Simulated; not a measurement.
# Where in k electrons pass: Ir(111) / three layers of Tc(0001) / Ir(111)

Electrons pass Ir(111) / three layers of Tc(0001) / Ir(111) along the stacking direction (PBEsol). Each point is one wave vector in the plane, which is kept on the way through; one spin is counted, at 0.01 eV from the Fermi level. The mesh has 30 × 30 points. All parts share one lattice in the plane, so those that would have another are stretched or squeezed there. The atoms stand where they were built, without relaxation. Spin–orbit coupling is left out.

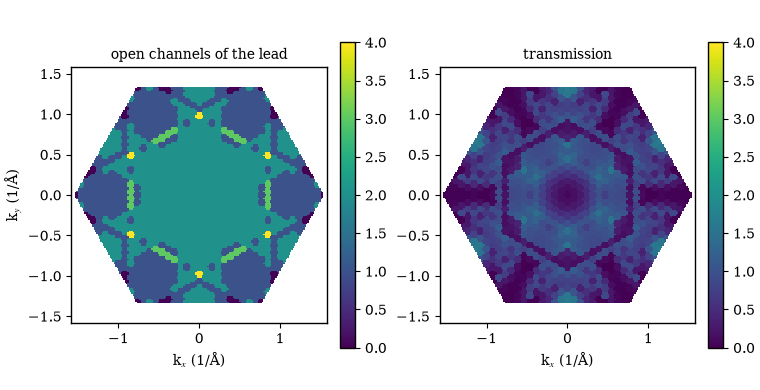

Averaged over the zone the lead offers 1.59 channels a cell and 0.63 passes, 40 %.

Unless a measurement is named, the values are calculated.

Run time: 2 min on 4 threads of Arm Neoverse V2, shared host (SCF and transmission, PBEsol, Tc3Ir8, 11 atoms, k-mesh 16×16×1, cutoff 500 eV).
